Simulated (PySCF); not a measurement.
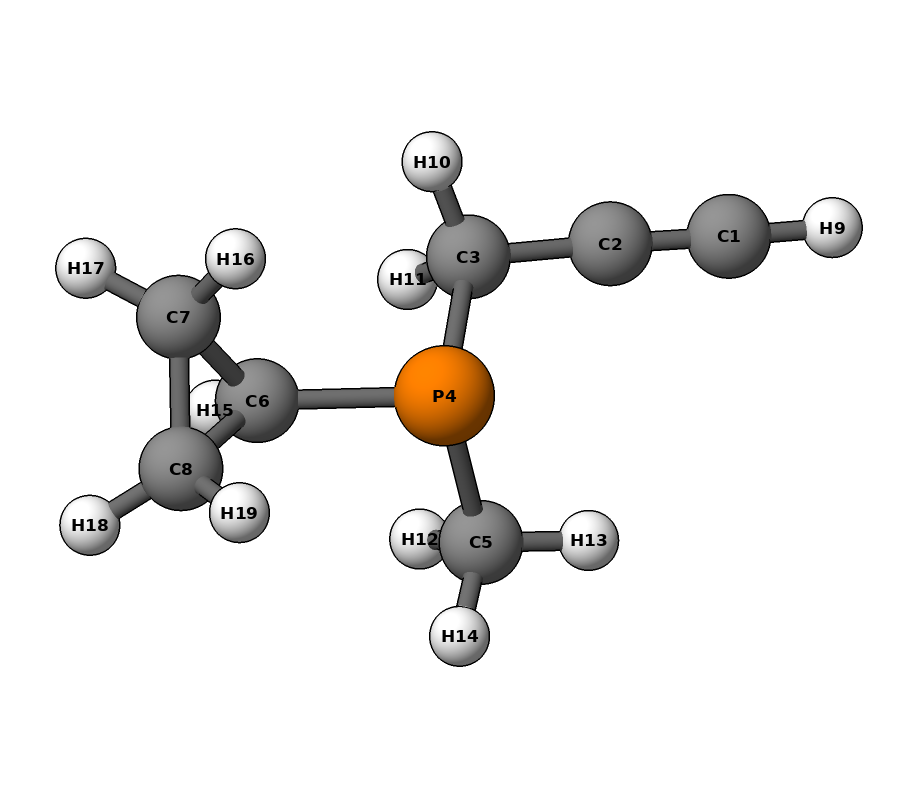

The geometry was computed by an optimisation with GFN2-xTB. No frequency run is at hand to confirm it as a minimum. Method: GIAO PBE0/pcSseg-1 NMR shielding, non-relativistic, gas phase (PySCF 2.14.0). Principal shieldings σ11 ≤ σ22 ≤ σ33, span Ω = σ33 − σ11, skew κ = 3(σiso − σ22)/Ω.

Give the shielding tensors of the P atoms.

```
atom    σ11    σ22    σ33   σiso      Ω      κ
  P4  294.8  354.4  404.5  351.2  109.7  −0.09
```

Shieldings and span in ppm.

The geometry is semi-empirical. Around P such bond lengths and angles can be off by a tenth of an ångström or more and by several degrees, and values that hang on the shape move with them.

The PBE0/pcSseg-1 NMR shielding run behind this (19 atoms in its input) took 18 s of wall time on one thread of AMD EPYC 9R45, with a peak memory of 0.86 GiB. The host was shared with other jobs.
